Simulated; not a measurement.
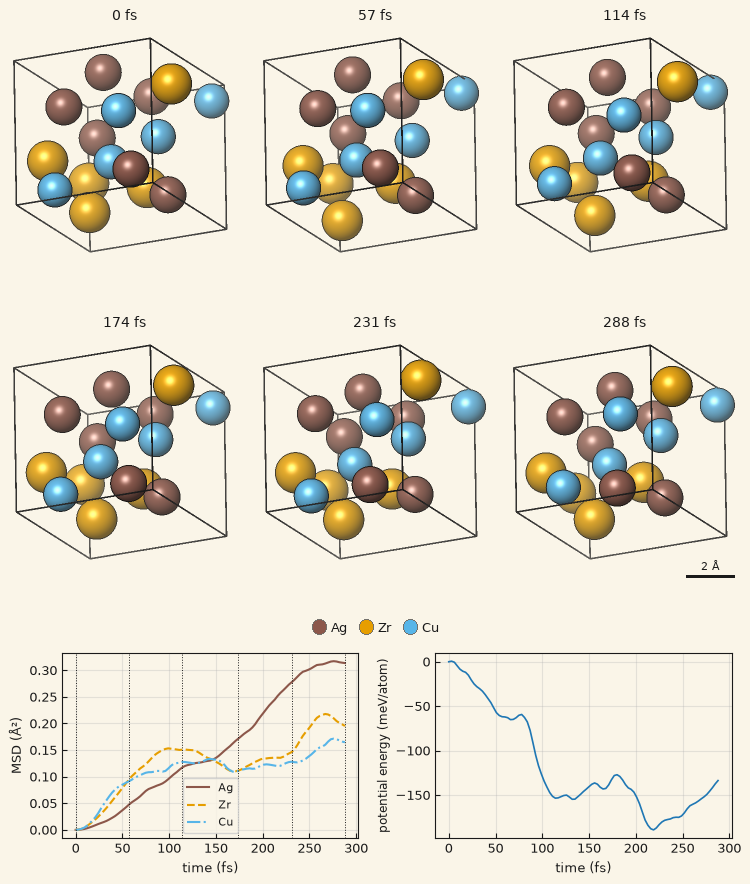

Molecular dynamics of an amorphous cell of composition Zr5Cu5Ag6 (16 atoms in the cell), 288 fs long. It starts from the last geometry of an earlier run, with fresh velocities. Frames and the history of the run. Style: spheres-only. Shown: the simulation cell, from a free direction.

The calculation used an electronic-structure code, DFT PBE, scalar-relativistic, plane waves, PAW. Set-up: plane-wave cutoff 420 eV; k-point mesh 1 × 1 × 1; Fermi-Dirac smearing 0.14 eV; volume 0.96 times that of the reference cell; set temperature 1620 K; time step 3 fs.

Input
```yaml
crystal:
  lattice:
    - [6.482351, 0.122001, 0.21425]
    - [0.122001, 6.736303, -0.06512]
    - [0.21425, -0.06512, 6.373865]
  atoms:
    - { symbol: Ag, position: [0.8327481799, 0.7523246691, 0.1863704534] }
    - { symbol: Ag, position: [0.1138478601, 0.5321682403, 0.9568509384] }
    - { symbol: Ag, position: [0.8374325462, 0.272303767, 0.6904199855] }
    - { symbol: Ag, position: [0.380193716, 0.7783913183, 0.150786303] }
    - { symbol: Ag, position: [0.288495866, 0.2199712338, 0.6598812435] }
    - { symbol: Ag, position: [0.5690645873, 0.4214651515, 0.9933247109] }
    - { symbol: Zr, position: [0.0886417143, 0.4729221762, 0.3426197535] }
    - { symbol: Zr, position: [0.302170928, 0.1631865964, 0.1491791779] }
    - { symbol: Zr, position: [0.6193056293, 0.0307590263, 0.4232387041] }
    - { symbol: Zr, position: [0.6155200268, 0.9433722101, 0.8171349362] }
    - { symbol: Zr, position: [0.0568072404, 0.0280295895, 0.4525567869] }
    - { symbol: Cu, position: [0.0303211083, 0.9238999779, 0.8914221777] }
    - { symbol: Cu, position: [0.7966118421, 0.6500587936, 0.61912296] }
    - { symbol: Cu, position: [0.5644978067, 0.4653446265, 0.368783676] }
    - { symbol: Cu, position: [0.3619826881, 0.7055468142, 0.5706177743] }
    - { symbol: Cu, position: [0.8317272339, 0.193164978, 0.1293231072] }
  symmetry: { detect: false }
basis:
  ecutwfc: 420
  xc_grid: 1
kpoints:
  mp_grid: { grid: [1, 1, 1], shift: [0.25, 0.25, 0.25] }
hamiltonian:
  xc: pbe
scf:
  occupations: { method: fermi_dirac, width: 0.1396 }
  lower_state_search: "off"
  convergence: { dr2_threshold: 1.0e-05 }
output:
  forces: true
  stress: true
md:
  timestep: 3.0
  n_steps: 96
  ensemble: nvt_langevin
  friction: 0.03
  temperature: 1620.0
  initial_velocities: maxwell_boltzmann
  seed: 15787
```

Command:
```bash
dft run input.yaml --threads 2 --pin off --max-ram 5120MiB --backend cpu --events-out ev --progress --plain --runs-dir out
```

**What happens in this trajectory?**

Over the second half the temperature averages 1503 K (spread ±231 K). The potential energy in the second half lies on average 155 meV per atom below the first frame. The mean pressure there is 8.3 GPa. In the second half of the run the atoms are, in the root-mean-square, this far from where they began (common drift taken out): Ag 0.49 Å, Zr 0.39 Å, Cu 0.36 Å. Against the typical shortest distance between atoms in the first frame, about 2.5 Å these are large excursions, but over 288 fs one can't yet tell strong vibration from the start of diffusion.

Limits of the set-up: the k-point mesh may be coarse for a cell with partly filled bands; the periodic images lie only 6.4 Å apart, so the values are limited by the cell's size.

Cost: 3.6 min on 2 threads of Arm Neoverse V2, with other jobs on the host, peak memory 0.59 GiB.
